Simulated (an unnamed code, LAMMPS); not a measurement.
# An extra electron or hole in glassy Na2MgSi3O8 (112 atoms), part 2 of 4

Does an extra electron or hole in glassy Na2MgSi3O8 (112 atoms) stay spread out, or do the atoms trap it?

unnamed code; Kohn-Sham DFT, RPBE, PAW (set soft_2), plane waves.

The cell: 8 Mg, 16 Na, 64 O and 24 Si. The quench rate of 10 K/ps is orders of magnitude faster than experiment. The starting topology of bonds comes from the classical model. Sampling is at Γ alone, for a cell whose shortest periodic width is 11 Å.

So far. Step 2 (Single point at the start): The r.m.s. force at the start is 1.4 eV/Å. Step 3 (Relaxation): The relaxation converged after 14 steps, 11.2 eV below its start, with a largest force component of 0.046 eV/Å.

## Step 4: Single point at the relaxed geometry

The electronic structure is read at the final geometry, in a run of its own.

Input file input.yaml:

```yaml
crystal:
  lattice:
    - [11.20281, 0.0, 0.0]
    - [0.0, 11.20281, 0.0]
    - [0.0, 0.0, 11.20281]
  atoms:
    - { symbol: Mg, position: [0.49197, 0.62913, 0.19226] }
    - { symbol: Mg, position: [0.56261, 0.04605, 0.37998] }
    - { symbol: Mg, position: [0.37552, 0.04471, 0.60682] }
    - { symbol: Mg, position: [0.24619, 0.79487, 0.78325] }
    - { symbol: Mg, position: [0.70329, 0.80441, 0.31662] }
    - { symbol: Mg, position: [0.48678, 0.63235, 0.67985] }
    [... 100 atom lines left out ...]
    - { symbol: Si, position: [0.79824, 0.53473, 0.35109] }
    - { symbol: Si, position: [0.88302, 0.95827, 0.87801] }
    - { symbol: Si, position: [0.00179, 0.96274, 0.29189] }
    - { symbol: Si, position: [0.8181, 0.50067, 0.90086] }
    - { symbol: Si, position: [0.62029, 0.37133, 0.75743] }
    - { symbol: Si, position: [0.7191, 0.20162, 0.25702] }
kpoints:
  mp_grid: { grid: [1, 1, 1] }
hamiltonian:
  xc: rpbe
scf:
  occupations: { method: fixed }
output:
  forces: true
  stress: true
  populations: true
  dos:
    method: { smearing: { sigma: 0.1 } }
    de: 0.1
    projected: { site_lists: { Mg: [Mg], Na: [Na], O: [O], Si: [Si] } }
  eigenvalues: true
  write_density: true
  write_potential: true
  volumetric_format: npy
  elf: true
```

On the command line:

```sh
$ dft run input.yaml --threads 4 --pin off --max-ram 8192MiB --backend cpu --events-out ev --progress --plain --runs-dir out
```

Numbers of over 12 decimals in the logs are rounded to 6 here.

Log:

```text
[...]
Crystal: 112 atoms, lattice volume = 1405.986 Å³
Basis set: ecut = 420 eV, 27609 PW (Γ), exchange–correlation on 150×150×150 points (8 copies of the dense FFT grid, shifted against one another)
Bands: 464, of which v1, the nominal top of the filled ones, is band 352 counted from 1 (351 counted from 0)
Symmetry: 1 space group operations
[...]
k-points: 1
[...]
SCF iter   1: F=—  HF=-91121.076894 eV  |F-HF|=—  |Δ(HF+E_count)|=         —  Δρ=4.92e-3  dr2=3.84e-1  ethr=1.77e-3  ⟨swp⟩=5.0  Hψ=1587  notcnv=0  defer=109
[...]
SCF iter  10: F=-91121.002474 eV  HF=-91121.002474 eV  |F-HF|=5.30e-9  |Δ(HF+E_count)|=   5.78e-8  Δρ=2.01e-6  dr2=4.93e-8  ethr=1.42e-11  ⟨swp⟩=21.0  Hψ=3934  notcnv=0
SCF 1 converged in 10 iterations: F = -91121.002474 eV  dr2 = 4.93e-8
[...]
SCF converged after 10 iterations
Free energy (F): -91121.002474 eV
[...]
Internal energy: -91121.002474 eV  (E = F + TS)
E sigma→0 (E₀):  -91121.002474 eV
Fermi energy:    5.193968 eV
[...]
--- Forces (eV/Å), atoms counted from 1 ---
  atom   1  Mg     0.02082411     0.02027600     0.00562476
  atom   2  Mg    -0.00341243    -0.00308622     0.00886163
  atom   3  Mg     0.00642717     0.00087670    -0.01067720
  atom   4  Mg     0.00746978    -0.01801195     0.00889187
  atom   5  Mg    -0.00642301    -0.00468962    -0.00055970
  atom   6  Mg    -0.01386225    -0.00561743    -0.00055619
  atom   7  Mg    -0.03230788     0.03512212    -0.00044455
  atom   8  Mg     0.02071371     0.01059311     0.00641917
  atom   9  Na    -0.00141396     0.00912399     0.00872730
  atom  10  Na     0.00272744     0.00470446    -0.00570649
  atom  11  Na    -0.00025290     0.00365381     0.00233871
  atom  12  Na     0.00378157    -0.00223734     0.00425692
  atom  13  Na     0.01289793     0.00075596     0.01514250
  atom  14  Na     0.00167255     0.00303409    -0.00575571
[...]
atom 111  Si    -0.00179390     0.00037315    -0.00255669
  atom 112  Si     0.01460568     0.01105031    -0.00319206
  max |Σ_I F_I| component: 1.97e-4 eV/Å
--- Stress (GPa, compression-positive) ---
        4.593185       1.182262       0.334142
        1.182264       2.636374       1.231161
        0.334141       1.231159       3.954021
  P = ⅓ Tr σ = 3.7279 GPa (37.279 kbar)
--- Band table (eV) ---
[...]
--- Löwdin populations: 112 sites ---
  site symbol       q [e]
     0     Mg      8.3528
     1     Mg      8.3632
     2     Mg      8.3683
[...]
111     Si      2.4259
  spilling = 0.009687 (of n_electrons = 704.000000)
```

Elapsed: 11 s, on 4 threads of AMD EPYC 9R45, shared host; peak memory 2.1 GiB.

The run gave:

```yaml
free_energy: -91121.0025 eV
free_energy_per_atom: -813.5804 eV/atom
scf_cycles: 10
pressure: 3.728 GPa
r_m_s_force_component: 0.00905 eV/Å
longest_force: 0.04772 eV/Å
fermi_energy: 5.194 eV
spacing_of_highest_filled_and_lowest_empty_level: 2.938 eV
spilling_of_the_projection: 0.009687
```

Löwdin charges by element and coordination (they lack the spilled electrons, 0.061 e an atom on average):

```csv
element,coordination,atoms,mean charge (e),spread,least,most
Mg,all,8,1.64,0.0092,1.62,1.65
Mg,4,5,1.64,0.0086,1.63,1.65
Mg,5,2,1.63,0.0046,1.62,1.63
Mg,6,1,1.64,0,1.64,1.64
Na,all,16,0.794,0.0118,0.772,0.816
Na,4,1,0.816,0,0.816,0.816
Na,5,6,0.789,0.0108,0.774,0.801
Na,6,6,0.792,0.0104,0.772,0.806
Na,7,2,0.797,0.0029,0.794,0.800
Na,8,1,0.809,0,0.809,0.809
O,all,64,-0.923,0.117,-1.37,-0.771
O,2,8,-0.798,0.0173,-0.824,-0.771
O,3,21,-0.874,0.0862,-1.04,-0.802
O,4,30,-0.963,0.0928,-1.07,-0.810
O,5,5,-1.08,0.146,-1.37,-0.978
Si,all,24,1.67,0.054,1.57,1.77
```

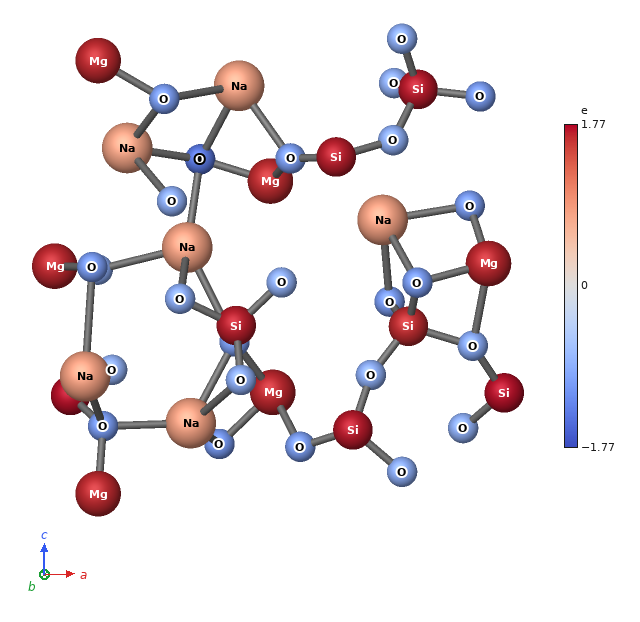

Atoms coloured by Löwdin charge. Drawn is a slice 4 Å thick, seen along the normal of the ac plane.

States in the cell by windows of 1 eV, zero at the Fermi level; the larger projections on atomic orbitals stand beside the total:

```csv
from (eV),to (eV),total,O p,Si p,O s
-18,-17,26.5,0.4,3.1,21.3
-17,-16,5.5,0.1,0.8,4.5
-16,-15,0.7,0.0,0.1,0.6
-15,-14,1.7,0.0,0.0,1.6
-14,-11,0.0,0.0,0.0,0.0
-11,-10,7.4,4.8,0.4,0.4
-10,-9,12.2,8.2,0.9,0.7
-9,-8,14.7,10.4,1.7,0.7
-8,-7,24.6,18.5,4.4,0.5
-7,-6,12.4,9.5,2.0,0.3
-6,-5,48.1,38.3,4.9,2.3
-5,-4,61.5,53.2,3.6,1.9
-4,-3,69.9,64.4,2.2,1.0
-3,-2,75.4,71.2,1.6,0.6
-2,-1,44.6,42.5,0.8,0.3
-1,0,12.5,11.9,0.1,0.0
0,1,0.6,0.6,0.0,0.0
1,2,0.0,0.0,0.0,0.0
2,3,1.8,0.0,0.0,0.5
3,4,0.2,0.0,0.0,0.0
4,5,11.0,1.3,0.9,1.8
```

With fixed occupations the program's Fermi level is the highest filled level; weight inside the gap is the broadening of levels at its edges.

Between -26 and -18 eV lie 189 more states.

The stored curve holds about 608 of the 704 electrons; the rest, give or take the few that broadening carries across the Fermi level, lie in deeper levels below its range.

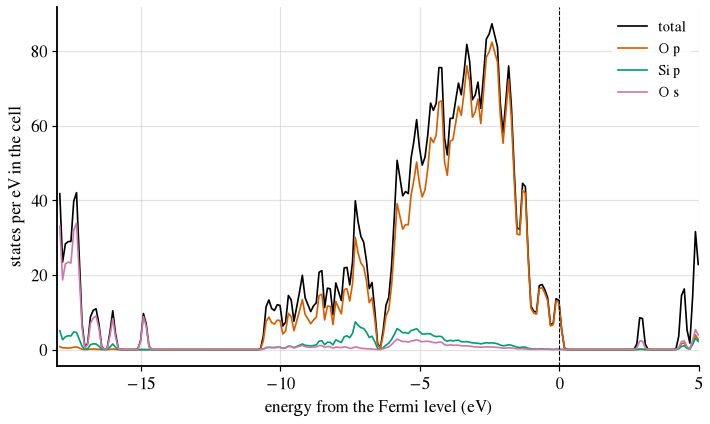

Total and projected density of states, with the broadening of the input.

The levels nearest the highest filled one (over half full), pooled over k-points and spins:

```csv
level less the highest filled one (eV),occupation
-0.744,2
-0.643,2
-0.523,2
-0.395,2
-0.134,2
0,2
2.94,0
4.41,0
4.49,0
4.86,0
4.88,0
4.92,0
```

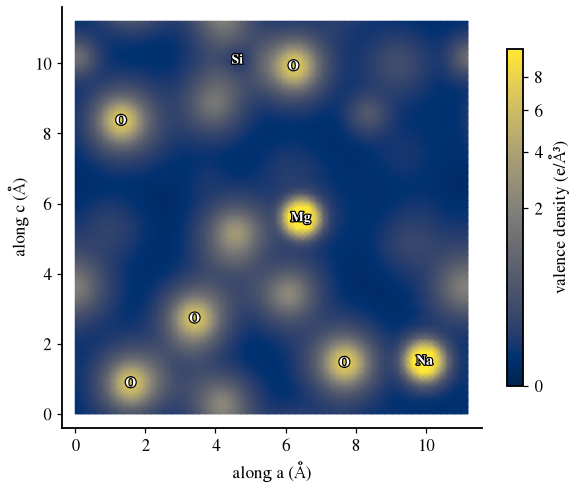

Valence density in the ac plane at fractional y = 0.483, with atoms of Mg and Na and O and Si within 0.2 Å of it. It is the smooth field of the valence electrons, not physical close to the nuclei. The map starts off the cell's origin, so that atoms lie inside it. The colour scale is stretched toward low values.

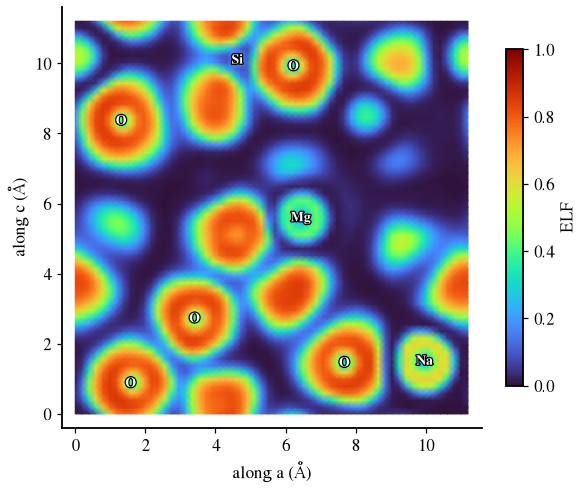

ELF in the ac plane at fractional y = 0.483, with atoms of Mg and Na and O and Si within 0.2 Å of it. It is the smooth field of the valence electrons, not physical close to the nuclei. The map starts off the cell's origin, so that atoms lie inside it.

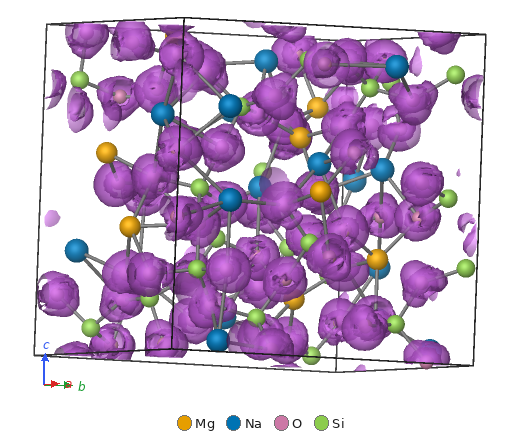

Surface of ELF = 0.8.

The highest filled and lowest empty levels differ by 2.94 eV (at Γ alone); a semilocal functional tends to put such gaps too low. In a disordered cell it changes from sample to sample, and tail or defect levels can set it. Mean Löwdin charges: Mg +1.64, Na +0.79, O -0.92, Si +1.67 e (they miss 0.97 % of the electrons, so they add up to more than the cell's charge).

## Step 5: An extra electron, atoms held

The electron count changes by one with the atoms held: a vertical process, on a uniform background, with spin and a narrow Fermi–Dirac smearing. Its energy against the neutral cell hangs on the program's zero of potential.

Input file input.yaml:

```yaml
crystal:
  lattice:
    - [11.20281, 0.0, 0.0]
    - [0.0, 11.20281, 0.0]
    - [0.0, 0.0, 11.20281]
  atoms:
    [... the 112 atom lines of step 4 ...]
total_charge: -1
kpoints:
  mp_grid: { grid: [1, 1, 1] }
hamiltonian:
  xc: rpbe
scf:
  occupations: { method: fermi_dirac, width: 0.01 }
  lower_state_search: "off"
output:
  forces: true
  stress: true
  populations: intrinsic
  dos:
    method: { smearing: { sigma: 0.08 } }
    de: 0.1
    projected: { site_lists: { Mg: [Mg], Na: [Na], O: [O], Si: [Si] } }
  eigenvalues: true
  write_density: true
  write_potential: true
  volumetric_format: npy
magnetization:
  spin_polarized: true
  initial_magnetization: 1
```

Log:

```text
[...]
Crystal: 112 atoms, lattice volume = 1405.986 Å³
Basis set: ecut = 420 eV, 27609 PW (Γ), exchange–correlation on 150×150×150 points (8 copies of the dense FFT grid, shifted against one another)
Bands: 465, of which v1, the nominal top of the filled ones, is band 353 counted from 1 (352 counted from 0)
Symmetry: 1 space group operations
[...]
k-points: 1
[...]
Starting moments: Σ|m| = 1 μB on 112 of 112 sites
[...]
SCF iter   1: F=—  HF=-91174.530672 eV  |F-HF|=—  |Δ(HF+E_count)|=         —  Δρ=4.95e-2 (↑4.86e-2 ↓4.95e-2)  dr2=1.80e2  dr2_m=1.37e-2  M=1.000 μB ∫|m|=1.006 μB  β_m=1.00  ethr=3.10e-3  ⟨swp⟩=6.0  Hψ=3872  notcnv=0  defer=74
[...]
spin=Collinear: Resta preconditioning applied to the charge; magnetization (m = ρ↑ − ρ↓) channel mixes plain (no charge-response kernel on spin).
SCF iter   2: F=—  HF=-91136.235324 eV  |F-HF|=—  |Δ(HF+E_count)|=         —  Δρ=2.91e-2 (↑2.89e-2 ↓2.91e-2)  dr2=7.22e1  dr2_m=1.73e-3  M=0.999 μB ∫|m|=1.055 μB  β_m=0.30  ethr=3.10e-3  ⟨swp⟩=2.5  Hψ=1691  notcnv=0  defer=214
[...]
SCF iter   8: F=—  HF=-91112.899625 eV  |F-HF|=—  |Δ(HF+E_count)|=   1.45e-2  Δρ=3.51e-4 (↑3.48e-4 ↓3.51e-4)  dr2=3.89e-3  dr2_m=3.10e-4  M=0.950 μB ∫|m|=1.005 μB  β_m=0.30  ethr=2.61e-6  ⟨swp⟩=3.0  Hψ=1442  notcnv=0  defer=212
[...]
spin-set hold released at iteration 8 (site moments contracting): the magnetisation degrees of freedom join the quasi-Newton model from the next iteration; the mixer history was flushed
SCF iter   9: F=—  HF=-91112.902745 eV  |F-HF|=—  |Δ(HF+E_count)|=   3.12e-3  Δρ=2.59e-4 (↑2.59e-4 ↓2.54e-4)  dr2=2.41e-3  dr2_m=1.70e-4  M=0.953 μB ∫|m|=1.009 μB  β_m=0.65  ethr=5.52e-7  ⟨swp⟩=2.0  Hψ=742  notcnv=0  defer=212
SCF iter  10: F=—  HF=-91112.908782 eV  |F-HF|=—  |Δ(HF+E_count)|=   6.04e-3  Δρ=8.78e-5 (↑8.78e-5 ↓5.65e-5)  dr2=3.18e-4  dr2_m=1.10e-5  M=0.960 μB ∫|m|=1.016 μB  β_m=0.70  ethr=3.42e-7  ⟨swp⟩=3.0  Hψ=1446  notcnv=0  defer=212
[...]
SCF iter  15: F=—  HF=-91112.907596 eV  |F-HF|=—  |Δ(HF+E_count)|=   6.79e-7  Δρ=1.54e-6 (↑1.54e-6 ↓1.08e-6)  dr2=1.00e-7  dr2_m=5.40e-9  M=0.957 μB ∫|m|=1.013 μB  β_m=0.85  ethr=1.42e-11  ⟨swp⟩=18.0  Hψ=8787  notcnv=0
SCF iter  16: F=-91112.907596 eV  HF=-91112.907596 eV  |F-HF|=2.62e-10  |Δ(HF+E_count)|=   1.69e-7  Δρ=9.19e-7 (↑7.84e-7 ↓9.19e-7)  dr2=3.85e-8  dr2_m=5.96e-10  M=0.957 μB ∫|m|=1.013 μB  ethr=1.42e-11  ⟨swp⟩=9.0  Hψ=5260  notcnv=0
SCF 1 converged in 16 iterations: F = -91112.907596 eV  dr2 = 3.85e-8
[...]
SCF converged after 16 iterations
Magnetization: 0.9568 μB (352.9784 up, 352.0216 down)
Absolute magnetization: 1.0147 μB (∫|ρ↑−ρ↓|, with the PAW one-centre terms)
[...]
Per-site moments (μB) at R_I (Å): [(0.00125452, 0.813641), (0.00198761, 0.862360), (0.00297652, 0.826224), (0.00102546, 0.801486), (0.00104615, 0.793329), [...]
Free energy (F): -91112.907596 eV
[...]
Internal energy: -91112.905510 eV  (E = F + TS)
E sigma→0 (E₀):  -91112.906553 eV
Entropy (-TS):   -0.002086 eV (-0.019 meV/atom)
Fermi energy:    8.091610 eV
[...]
Σ components = -91112.907596   (vs F -91112.907596, Δ=0.00e0)
--- Forces (eV/Å), atoms counted from 1 ---
  atom   1  Mg     0.03431063     0.01153337     0.00975687
  atom   2  Mg    -0.00177391    -0.01013726     0.03885613
  atom   3  Mg    -0.08229457     0.02264784     0.00765394
  atom   4  Mg     0.00191081     0.01725216    -0.06748828
[...]
atom 112  Si     0.05155927     0.01413196    -0.00250226
  max |Σ_I F_I| component: 2.67e-4 eV/Å
--- Stress (GPa, compression-positive) ---
        4.767419       1.096942       0.331549
        1.096944       2.915888       1.196229
        0.331549       1.196227       4.109510
  P = ⅓ Tr σ = 3.9309 GPa (39.309 kbar)
--- Band table (eV) ---
[...]
--- intrinsic populations: 112 sites ---
  site symbol       q [e]    m [muB]
     0     Mg      8.3642     0.0073
     1     Mg      8.3743     0.0072
     2     Mg      8.3902     0.0197
[...]
111     Si      2.4452     0.0024
  spilling = -0.000000 (of n_electrons = 705.000000)
```

Wall time 27 s (4 threads); peak memory 3.5 GiB.

An extra electron, atoms held: the energy stands 8.09 eV above that of the reference, with a moment of 0.96 μB.

The levels nearest the highest filled one (over half full), pooled over k-points and spins:

```csv
level less the highest filled one (eV),occupation
-3.05,1
-2.96,1
-2.96,1
0,0.978
0.0762,0.022
1.44,0
1.54,0
1.57,0
```

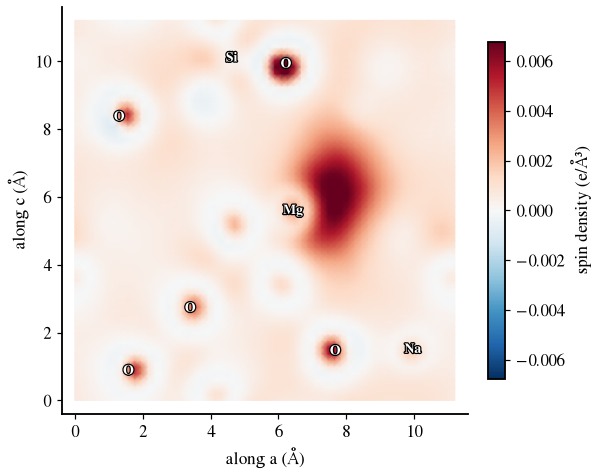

Spin density in the ac plane at fractional y = 0.483, with atoms of Mg and Na and O and Si within 0.2 Å of it. The map starts off the cell's origin, so that atoms lie inside it.

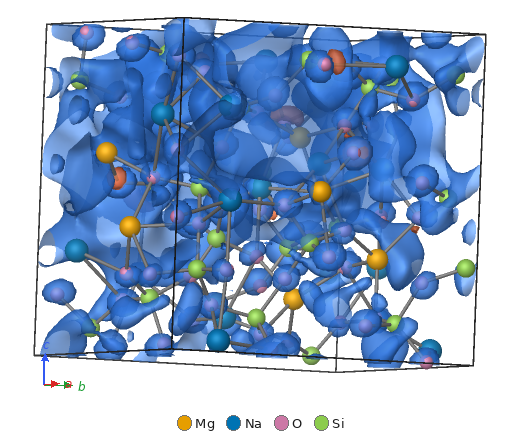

Surfaces of spin density = ±0.0011 e/Å³, which hold about 50 % of the integral of its size. The two colours are the two signs.

[end of part 2 of 4]

[Logs are printed without paths, hosts, clocks, repeated set-up lines and the standing remarks that a program may print on its own settings, such as how far it seeks lower states.]

[Hosts, paths, dates, database ids (printed as entryN), source tags and the programs' standing remarks are cut or masked in the printed files.]
